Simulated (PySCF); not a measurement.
# C₃H₃F: core binding energies at several levels of theory

How much do the core binding energies of C₃H₃F (`FC1C=C1`) depend on the level of theory, and what does each level cost?

Programs: PySCF 2.14.0, with density-fitted response routines of our own. Each step states its level of theory. These are calculated values for one molecule in the gas phase, unless marked as measured. Atoms count from 0, in the outputs and in this text.

### 1 Starting geometry

7 atoms, charge 0, multiplicity 1; geometry from: GFN2-xTB. The atoms were then displaced at random by about 0.01 Å, so the start is not that level's minimum.

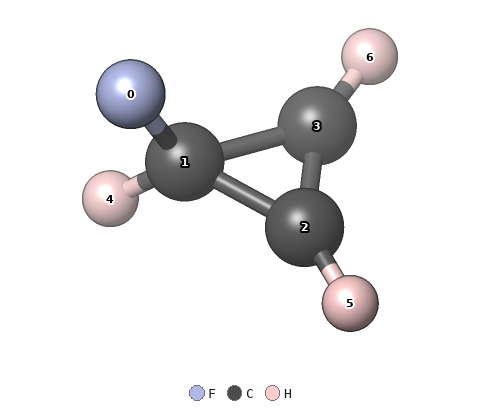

As it starts; fluorine light blue, carbon dark grey, hydrogen pink, atoms numbered; sticks join atoms by distance.

### 2 Relaxing the molecule at PBE0-D3(BJ)/def2-SVP

The job: settings as JSON, then the geometry in Å.

```
{"job": {"xc": "PBE0", "basis": "def2-SVP", "d3": "d3bj", "grid": 1, "shake": 0.01, "kind": "geom"}, "charge": 0, "multiplicity": 1}
F     -1.419150    -0.162150     1.102500
C     -0.694750    -0.140820    -0.067740
C      0.715010    -0.530350     0.008710
C      0.528810     0.749370    -0.141210
H     -1.350840    -0.367880    -0.906420
H      1.410440    -1.325980     0.161840
H      0.844440     1.748710    -0.207620
```

Launch:

```sh
OMP_NUM_THREADS=1 python probes_run.py task.json out
```

The driver reads the jobs from task.json and runs them one after another.

What it wrote:

```text
step   0  E = -215.47013748  max force = 0.037829
step   1  E = -215.46743120  max force = 0.023880
step   2  E = -215.47029334  max force = 0.016238
step   3  E = -215.47166866  max force = 0.011094
step   4  E = -215.47279015  max force = 0.005161
step   5  E = -215.47317451  max force = 0.001746
step   6  E = -215.47323875  max force = 0.001444
step   7  E = -215.47325193  max force = 0.001549
step   8  E = -215.47326167  max force = 0.000402
optimisation converged
```

Run time: 7.9 s. Hardware: 1 thread of Intel Xeon 6975P-C, shared host; peak memory 0.31 GiB.

The steps of the relaxation: (the energy doesn't fall at every step)

```tsv
step	energy from step 0 (eV)	largest force component (eV/Å)
0	0.0000	1.9452
1	0.0736	1.2280
2	-0.0042	0.8350
3	-0.0417	0.5705
4	-0.0722	0.2654
5	-0.0826	0.0898
6	-0.0844	0.0743
7	-0.0847	0.0797
8	-0.0850	0.0207
```

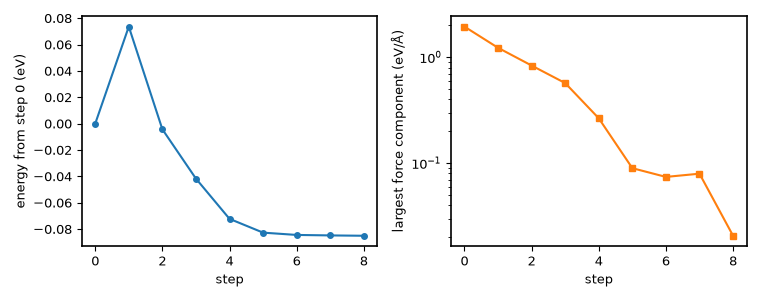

Energy and largest force along the relaxation.

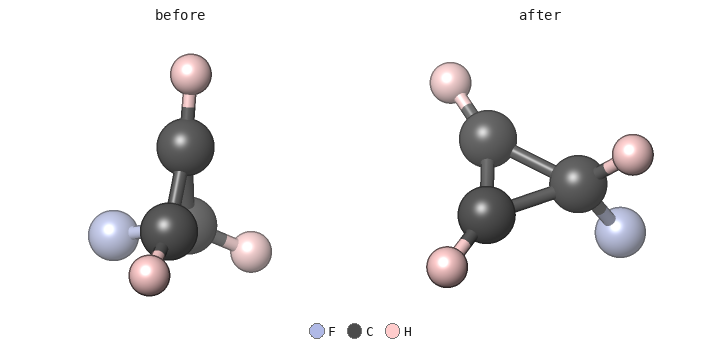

The geometry before (left) and after (right).

Close pairs (by a distance rule), those that changed most:

```tsv
bond	before (Å)	after (Å)	change (Å)
C1–C3	1.515	1.466	-0.048
C3–H6	1.050	1.088	+0.038
C2–H5	1.068	1.088	+0.020
C1–H4	1.089	1.099	+0.011
C2–C3	1.302	1.308	+0.006
F0–C1	1.376	1.373	-0.003
C1–C2	1.465	1.467	+0.003
```

The end geometry stands in the next job.

```tsv
at the end point	value
point group (found at 0.08 Å tolerance)	Cs
rotational constants (GHz, main isotopes)	22.903, 7.166, 6.381
dipole moment (D)	2.08
```

### 3 Core holes by ΔSCF: SCAN, X2C

The job: settings as JSON, then the geometry in Å.

```
{"job": {"kind": "xps"}, "charge": 0, "multiplicity": 1}
F     -1.322955    -0.430021    -1.178800
C     -0.111625     0.009611    -0.703635
C      0.430089    -0.587111     0.522659
C     -0.052631     0.624393     0.626467
H      0.506613     0.328418    -1.554967
H      0.881632    -1.459317     0.990716
H     -0.298623     1.485421     1.244294
```

Method: delta-SCF UKS SCAN, pcX-2 on the ionised atom, pcseg-1 elsewhere, spin-free X2C.

What it wrote:

```text
ground state, core basis on atom 0 (F), 102 functions
  cycle   1  E = -215.87764192  |g| = 5.76e-01
  cycle   2  E = -215.79407711  |g| = 9.83e-01
  cycle   3  E = -215.92900460  |g| = 1.12e-01
  cycle   4  E = -215.93156971  |g| = 3.02e-02
  cycle   5  E = -215.93178501  |g| = 5.41e-03
  cycle   6  E = -215.93179056  |g| = 3.17e-03
  cycle   7  E = -215.93179388  |g| = 7.07e-04
  cycle   8  E = -215.93179231  |g| = 1.11e-04
  E(ground) = -215.93420921 Eh
hole in F 1s of atom 0
  cycle   1  E = -189.60164591  |g| = 2.58e+00
  cycle   2  E = -189.28172637  |g| = 2.28e+00
  cycle   3  E = -190.34721176  |g| = 5.61e-01
  cycle   4  E = -190.42148514  |g| = 3.79e-01
  cycle   5  E = -190.49292828  |g| = 3.94e-02
  cycle   6  E = -190.49352003  |g| = 1.58e-02
  cycle   7  E = -190.49364160  |g| = 2.97e-03
  cycle   8  E = -190.49364558  |g| = 9.18e-04
  cycle   9  E = -190.49364576  |g| = 4.63e-04
  E(ion) = -190.50269272 Eh   <S^2> = 0.7574   hole on atom = 1.000   binding energy = 692.027 eV
ground state, core basis on atom 1 (C), 102 functions
  cycle   1  E = -215.89133400  |g| = 8.92e-02
  cycle   2  E = -215.88965056  |g| = 1.23e-01
  cycle   3  E = -215.89201207  |g| = 2.03e-02
  cycle   4  E = -215.89208101  |g| = 2.01e-03
  cycle   5  E = -215.89208256  |g| = 4.57e-04
  E(ground) = -215.89236401 Eh
hole in C 1s of atom 1
  cycle   1  E = -204.55637266  |g| = 1.50e+00
  cycle   2  E = -203.53023200  |g| = 2.10e+00
  cycle   3  E = -205.03555208  |g| = 4.18e-01
  cycle   4  E = -205.09768782  |g| = 1.37e-01
  cycle   5  E = -205.10573574  |g| = 3.53e-02
  cycle   6  E = -205.10628848  |g| = 1.16e-02
  cycle   7  E = -205.10631851  |g| = 9.75e-03
  cycle   8  E = -205.10635772  |g| = 1.88e-03
  cycle   9  E = -205.10636113  |g| = 1.04e-03
  cycle  10  E = -205.10636166  |g| = 9.37e-04
  cycle  11  E = -205.10636200  |g| = 1.91e-04
  E(ion) = -205.10688403 Eh   <S^2> = 0.7730   hole on atom = 1.000   binding energy = 293.488 eV
ground state, core basis on atom 2 (C), 102 functions
  cycle   1  E = -215.88885706  |g| = 5.84e-02
  cycle   2  E = -215.88868403  |g| = 3.32e-02
  cycle   3  E = -215.88854025  |g| = 4.04e-02
  cycle   4  E = -215.88894000  |g| = 5.39e-03
  cycle   5  E = -215.88894710  |g| = 8.45e-04
  cycle   6  E = -215.88894576  |g| = 3.54e-04
  E(ground) = -215.89014386 Eh
hole in C 1s of atom 2
  cycle   1  E = -204.61129106  |g| = 1.51e+00
  cycle   2  E = -203.64554457  |g| = 2.00e+00
  cycle   3  E = -205.02601065  |g| = 5.99e-01
  cycle   4  E = -205.14230855  |g| = 2.94e-01
  cycle   5  E = -205.17421495  |g| = 7.77e-02
  cycle   6  E = -205.17616991  |g| = 3.14e-02
  cycle   7  E = -205.17660078  |g| = 1.13e-02
  cycle   8  E = -205.17668891  |g| = 6.57e-03
  cycle   9  E = -205.17672914  |g| = 2.77e-03
  cycle  10  E = -205.17675509  |g| = 1.59e-03
  cycle  11  E = -205.17675980  |g| = 5.06e-04
  cycle  12  E = -205.17676049  |g| = 1.78e-04
  E(ion) = -205.17736009 Eh   <S^2> = 0.8042   hole on atom = 1.000   binding energy = 291.510 eV
```

It took 5.1 s on 1 thread of Intel Xeon 6975P-C, shared host; peak memory 0.34 GiB.

The holes in one table. −ε is the ground-state orbital energy:

```tsv
hole	stands for	environment	ΔSCF (eV)	−ε (eV)	⟨S²⟩
F1s on F0	F0	fluorine on an sp3 carbon	692.03	666.1	0.757
C1s on C1	C1	three-membered-ring carbon bearing a halogen	293.49	276.1	0.773
C1s on C2	C2, C3	alkene CH	291.51	274.5	0.804
```

Each hole run stands for the others of its class of like atoms.

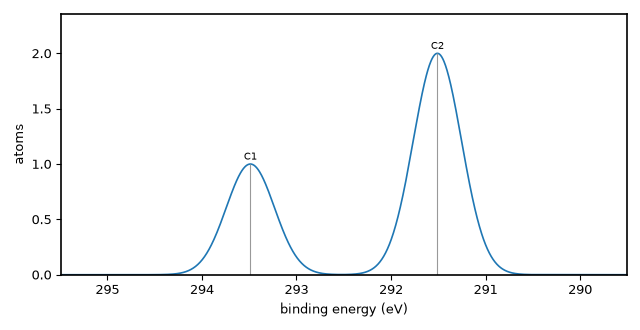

The C1s photoelectron lines, weighted by the number of atoms. Lines are broadened to a width of 0.60 eV (Gaussian).

### 4 Core holes by ΔSCF: B3LYP, X2C

Same as in step 3 but for these lines:

```diff
@@ -1,2 +1,2 @@
-{"job": {"kind": "xps"}, "charge": 0, "multiplicity": 1}
+{"job": {"kind": "xps", "xc": "B3LYP"}, "charge": 0, "multiplicity": 1}
 F     -1.322955    -0.430021    -1.178800
```

Level: delta-SCF UKS B3LYP, pcX-2 on the ionised atom, pcseg-1 elsewhere, spin-free X2C.

What it wrote:

```text
ground state, core basis on atom 0 (F), 102 functions
  cycle   1  E = -215.98016365  |g| = 5.27e-01
  cycle   2  E = -215.92740804  |g| = 8.31e-01
  cycle   3  E = -216.02470289  |g| = 6.95e-02
  cycle   4  E = -216.02561780  |g| = 2.49e-02
  cycle   5  E = -216.02576962  |g| = 4.44e-03
  cycle   6  E = -216.02577401  |g| = 1.85e-03
  cycle   7  E = -216.02577381  |g| = 1.97e-04
  E(ground) = -216.02537516 Eh
hole in F 1s of atom 0
  cycle   1  E = -189.70660635  |g| = 2.60e+00
  cycle   2  E = -189.53961237  |g| = 2.22e+00
  cycle   3  E = -190.52124706  |g| = 4.51e-01
  cycle   4  E = -190.56022662  |g| = 3.05e-01
  cycle   5  E = -190.60505691  |g| = 2.41e-02
  cycle   6  E = -190.60527018  |g| = 9.09e-03
  cycle   7  E = -190.60531400  |g| = 1.14e-03
  cycle   8  E = -190.60531417  |g| = 4.00e-04
  E(ion) = -190.60498909 Eh   <S^2> = 0.7551   hole on atom = 1.000   binding energy = 691.724 eV
ground state, core basis on atom 1 (C), 102 functions
  cycle   1  E = -215.97855858  |g| = 6.76e-02
  cycle   2  E = -215.97785010  |g| = 8.56e-02
  cycle   3  E = -215.97903436  |g| = 1.14e-02
  cycle   4  E = -215.97905204  |g| = 3.25e-03
  cycle   5  E = -215.97905440  |g| = 2.45e-04
  E(ground) = -215.97897020 Eh
hole in C 1s of atom 1
  cycle   1  E = -204.64581554  |g| = 1.51e+00
  cycle   2  E = -203.84947708  |g| = 1.99e+00
  cycle   3  E = -205.14302967  |g| = 3.47e-01
  cycle   4  E = -205.18416773  |g| = 1.26e-01
  cycle   5  E = -205.18951428  |g| = 3.83e-02
  cycle   6  E = -205.18997805  |g| = 1.49e-02
  cycle   7  E = -205.19007479  |g| = 1.92e-03
  cycle   8  E = -205.19007962  |g| = 6.97e-04
  cycle   9  E = -205.19008013  |g| = 2.71e-04
  E(ion) = -205.18996675 Eh   <S^2> = 0.7616   hole on atom = 1.000   binding energy = 293.584 eV
ground state, core basis on atom 2 (C), 102 functions
  cycle   1  E = -215.97654407  |g| = 4.57e-02
  cycle   2  E = -215.97640587  |g| = 3.27e-02
  cycle   3  E = -215.97651264  |g| = 2.31e-02
  cycle   4  E = -215.97663278  |g| = 4.86e-03
  cycle   5  E = -215.97663741  |g| = 4.76e-04
  E(ground) = -215.97649469 Eh
hole in C 1s of atom 2
  cycle   1  E = -204.70154184  |g| = 1.51e+00
  cycle   2  E = -203.92043170  |g| = 1.92e+00
  cycle   3  E = -205.16631795  |g| = 4.67e-01
  cycle   4  E = -205.23697759  |g| = 2.23e-01
  cycle   5  E = -205.25715594  |g| = 4.15e-02
  cycle   6  E = -205.25781045  |g| = 1.49e-02
  cycle   7  E = -205.25792509  |g| = 4.73e-03
  cycle   8  E = -205.25795268  |g| = 3.12e-03
  cycle   9  E = -205.25796838  |g| = 1.30e-03
  cycle  10  E = -205.25797516  |g| = 5.22e-04
  cycle  11  E = -205.25797529  |g| = 9.08e-05
  E(ion) = -205.25785203 Eh   <S^2> = 0.7748   hole on atom = 1.000   binding energy = 291.669 eV
```

It took 5 s on 1 thread of Intel Xeon 6975P-C, shared host; peak memory 0.39 GiB.

The holes in one table. −ε is the ground-state orbital energy:

```tsv
hole	stands for	environment	ΔSCF (eV)	−ε (eV)	⟨S²⟩
F1s on F0	F0	fluorine on an sp3 carbon	691.72	671.5	0.755
C1s on C1	C1	three-membered-ring carbon bearing a halogen	293.58	279.5	0.762
C1s on C2	C2, C3	alkene CH	291.67	277.9	0.775
```

Each hole run stands for the others of its class of like atoms.

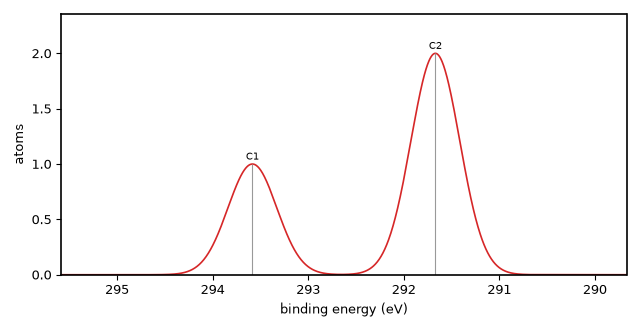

The C1s photoelectron lines, weighted by the number of atoms. Lines are broadened to a width of 0.60 eV (Gaussian).

### 5 X-ray photoelectron lines: PBE0, X2C

Same as in step 4 but for these lines:

```diff
@@ -1,2 +1,2 @@
-{"job": {"kind": "xps", "xc": "B3LYP"}, "charge": 0, "multiplicity": 1}
+{"job": {"kind": "xps", "xc": "PBE0"}, "charge": 0, "multiplicity": 1}
 F     -1.322955    -0.430021    -1.178800
```

Method: delta-SCF UKS PBE0, pcX-2 on the ionised atom, pcseg-1 elsewhere, spin-free X2C.

What it wrote:

```text
ground state, core basis on atom 0 (F), 102 functions
  cycle   1  E = -215.74509416  |g| = 4.90e-01
  cycle   2  E = -215.71146968  |g| = 7.22e-01
  cycle   3  E = -215.78490109  |g| = 5.54e-02
  cycle   4  E = -215.78545284  |g| = 2.17e-02
  cycle   5  E = -215.78556876  |g| = 4.00e-03
  cycle   6  E = -215.78557105  |g| = 1.50e-03
  cycle   7  E = -215.78557213  |g| = 2.27e-04
  E(ground) = -215.78522977 Eh
hole in F 1s of atom 0
  cycle   1  E = -189.48477577  |g| = 2.60e+00
  cycle   2  E = -189.44070676  |g| = 2.10e+00
  cycle   3  E = -190.32131584  |g| = 4.03e-01
  cycle   4  E = -190.35441108  |g| = 2.58e-01
  cycle   5  E = -190.38653888  |g| = 2.09e-02
  cycle   6  E = -190.38670672  |g| = 7.22e-03
  cycle   7  E = -190.38673388  |g| = 1.02e-03
  cycle   8  E = -190.38673431  |g| = 3.42e-04
  E(ion) = -190.38646620 Eh   <S^2> = 0.7558   hole on atom = 1.000   binding energy = 691.136 eV
ground state, core basis on atom 1 (C), 102 functions
  cycle   1  E = -215.73892144  |g| = 8.78e-02
  cycle   2  E = -215.73808752  |g| = 9.83e-02
  cycle   3  E = -215.73960128  |g| = 1.65e-02
  cycle   4  E = -215.73964476  |g| = 2.30e-03
  cycle   5  E = -215.73964604  |g| = 2.56e-04
  E(ground) = -215.73954514 Eh
hole in C 1s of atom 1
  cycle   1  E = -204.42774321  |g| = 1.51e+00
  cycle   2  E = -203.80479071  |g| = 1.85e+00
  cycle   3  E = -204.92636879  |g| = 3.36e-01
  cycle   4  E = -204.96566621  |g| = 1.15e-01
  cycle   5  E = -204.96987991  |g| = 3.59e-02
  cycle   6  E = -204.97031808  |g| = 1.24e-02
  cycle   7  E = -204.97039030  |g| = 2.17e-03
  cycle   8  E = -204.97039681  |g| = 8.01e-04
  cycle   9  E = -204.97039834  |g| = 2.34e-04
  E(ion) = -204.97027846 Eh   <S^2> = 0.7656   hole on atom = 1.000   binding energy = 293.047 eV
ground state, core basis on atom 2 (C), 102 functions
  cycle   1  E = -215.73672298  |g| = 6.10e-02
  cycle   2  E = -215.73663033  |g| = 2.90e-02
  cycle   3  E = -215.73663464  |g| = 2.81e-02
  cycle   4  E = -215.73681570  |g| = 4.28e-03
  cycle   5  E = -215.73681930  |g| = 3.03e-04
  E(ground) = -215.73664748 Eh
hole in C 1s of atom 2
  cycle   1  E = -204.48184973  |g| = 1.52e+00
  cycle   2  E = -203.85743226  |g| = 1.80e+00
  cycle   3  E = -204.95436765  |g| = 4.44e-01
  cycle   4  E = -205.02227058  |g| = 1.90e-01
  cycle   5  E = -205.03734496  |g| = 3.41e-02
  cycle   6  E = -205.03785327  |g| = 1.23e-02
  cycle   7  E = -205.03795975  |g| = 5.04e-03
  cycle   8  E = -205.03801191  |g| = 3.62e-03
  cycle   9  E = -205.03804137  |g| = 1.69e-03
  cycle  10  E = -205.03805171  |g| = 6.27e-04
  cycle  11  E = -205.03805287  |g| = 1.13e-04
  E(ion) = -205.03791296 Eh   <S^2> = 0.7865   hole on atom = 1.000   binding energy = 291.127 eV
```

Wall time 4.8 s (1 thread of Intel Xeon 6975P-C, shared host); peak memory 0.39 GiB.

Binding energies by hole, beside the orbital energy of the ground state; the difference holds orbital relaxation and, for a density functional, its self-interaction error:

```tsv
hole	stands for	environment	ΔSCF (eV)	−ε (eV)	⟨S²⟩
F1s on F0	F0	fluorine on an sp3 carbon	691.14	673.9	0.756
C1s on C1	C1	three-membered-ring carbon bearing a halogen	293.05	280.8	0.766
C1s on C2	C2, C3	alkene CH	291.13	279.3	0.786
```

Each hole run stands for the others of its class of like atoms.

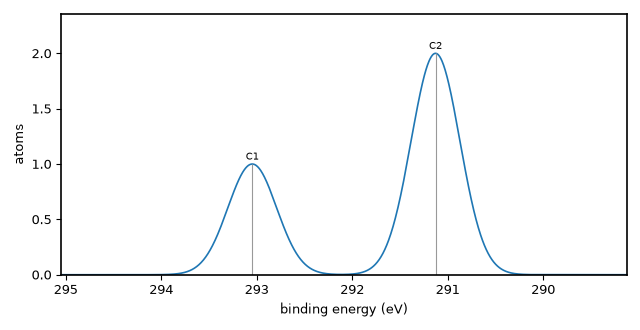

The C1s photoelectron lines, weighted by the number of atoms. Lines are broadened to a width of 0.60 eV (Gaussian).

### 6 X-ray photoelectron lines: PBE, X2C

Same as in step 5 but for these lines:

```diff
@@ -1,2 +1,2 @@
-{"job": {"kind": "xps", "xc": "PBE0"}, "charge": 0, "multiplicity": 1}
+{"job": {"kind": "xps", "xc": "PBE"}, "charge": 0, "multiplicity": 1}
 F     -1.322955    -0.430021    -1.178800
```

Method: delta-SCF UKS PBE, pcX-2 on the ionised atom, pcseg-1 elsewhere, spin-free X2C.

What it wrote:

```text
ground state, core basis on atom 0 (F), 102 functions
  cycle   1  E = -215.73068913  |g| = 5.33e-01
  cycle   2  E = -215.63198532  |g| = 9.84e-01
  cycle   3  E = -215.77735680  |g| = 1.27e-01
  cycle   4  E = -215.78066556  |g| = 3.27e-02
  cycle   5  E = -215.78091331  |g| = 6.94e-03
  cycle   6  E = -215.78092200  |g| = 3.52e-03
  cycle   7  E = -215.78092599  |g| = 4.14e-04
  E(ground) = -215.78047695 Eh
hole in F 1s of atom 0
  cycle   1  E = -189.48513181  |g| = 2.61e+00
  cycle   2  E = -188.84936951  |g| = 2.54e+00
  cycle   3  E = -190.16175963  |g| = 6.96e-01
  cycle   4  E = -190.25817264  |g| = 5.22e-01
  cycle   5  E = -190.38911276  |g| = 4.24e-02
  cycle   6  E = -190.38961781  |g| = 2.11e-02
  cycle   7  E = -190.38984920  |g| = 2.73e-03
  cycle   8  E = -190.38985185  |g| = 1.39e-03
  cycle   9  E = -190.38985291  |g| = 6.30e-04
  cycle  10  E = -190.38985337  |g| = 5.91e-05
  E(ion) = -190.38950204 Eh   <S^2> = 0.7546   hole on atom = 1.000   binding energy = 690.924 eV
ground state, core basis on atom 1 (C), 102 functions
  cycle   1  E = -215.73393359  |g| = 9.53e-02
  cycle   2  E = -215.73197694  |g| = 1.25e-01
  cycle   3  E = -215.73442876  |g| = 3.32e-02
  cycle   4  E = -215.73459986  |g| = 7.12e-03
  cycle   5  E = -215.73461109  |g| = 8.27e-04
  cycle   6  E = -215.73461032  |g| = 5.11e-04
  cycle   7  E = -215.73461176  |g| = 1.13e-04
  E(ground) = -215.73449603 Eh
hole in C 1s of atom 1
  cycle   1  E = -204.44015340  |g| = 1.52e+00
  cycle   2  E = -203.05200870  |g| = 2.33e+00
  cycle   3  E = -204.90223288  |g| = 4.40e-01
  cycle   4  E = -204.96877972  |g| = 1.75e-01
  cycle   5  E = -204.98265593  |g| = 4.72e-02
  cycle   6  E = -204.98351499  |g| = 2.55e-02
  cycle   7  E = -204.98373770  |g| = 3.56e-03
  cycle   8  E = -204.98374298  |g| = 8.39e-04
  cycle   9  E = -204.98374267  |g| = 8.57e-04
  cycle  10  E = -204.98374389  |g| = 1.96e-04
  E(ion) = -204.98360198 Eh   <S^2> = 0.7622   hole on atom = 1.000   binding energy = 292.547 eV
ground state, core basis on atom 2 (C), 102 functions
  cycle   1  E = -215.73169266  |g| = 7.66e-02
  cycle   2  E = -215.73115551  |g| = 5.57e-02
  cycle   3  E = -215.73096870  |g| = 6.03e-02
  cycle   4  E = -215.73179003  |g| = 1.50e-02
  cycle   5  E = -215.73184237  |g| = 1.25e-03
  cycle   6  E = -215.73184270  |g| = 4.30e-04
  E(ground) = -215.73164225 Eh
hole in C 1s of atom 2
  cycle   1  E = -204.49167465  |g| = 1.53e+00
  cycle   2  E = -203.12190793  |g| = 2.26e+00
  cycle   3  E = -204.87466697  |g| = 6.51e-01
  cycle   4  E = -204.99346314  |g| = 3.78e-01
  cycle   5  E = -205.04361689  |g| = 9.84e-02
  cycle   6  E = -205.04698474  |g| = 3.65e-02
  cycle   7  E = -205.04756603  |g| = 9.11e-03
  cycle   8  E = -205.04760169  |g| = 4.56e-03
  cycle   9  E = -205.04761355  |g| = 9.60e-04
  cycle  10  E = -205.04761573  |g| = 4.24e-04
  E(ion) = -205.04745177 Eh   <S^2> = 0.7740   hole on atom = 1.000   binding energy = 290.732 eV
```

Wall time 3.4 s (1 thread of Intel Xeon 6975P-C, shared host); peak memory 0.39 GiB.

Binding energies by hole, beside the orbital energy of the ground state; the difference holds orbital relaxation and, for a density functional, its self-interaction error:

```tsv
hole	stands for	environment	ΔSCF (eV)	−ε (eV)	⟨S²⟩
F1s on F0	F0	fluorine on an sp3 carbon	690.92	659.9	0.755
C1s on C1	C1	three-membered-ring carbon bearing a halogen	292.55	271.5	0.762
C1s on C2	C2, C3	alkene CH	290.73	270.0	0.774
```

Each hole run stands for the others of its class of like atoms.

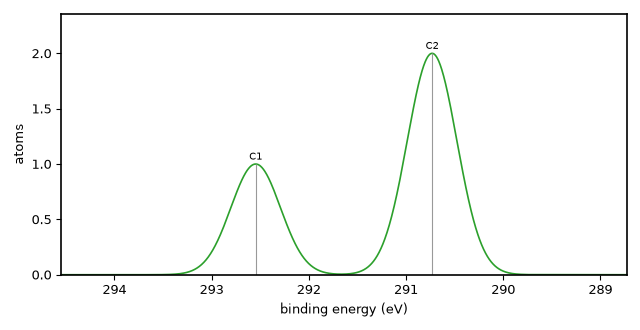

The C1s photoelectron lines, weighted by the number of atoms. Lines are broadened to a width of 0.60 eV (Gaussian).

(Part 1 of 2 ends here.)
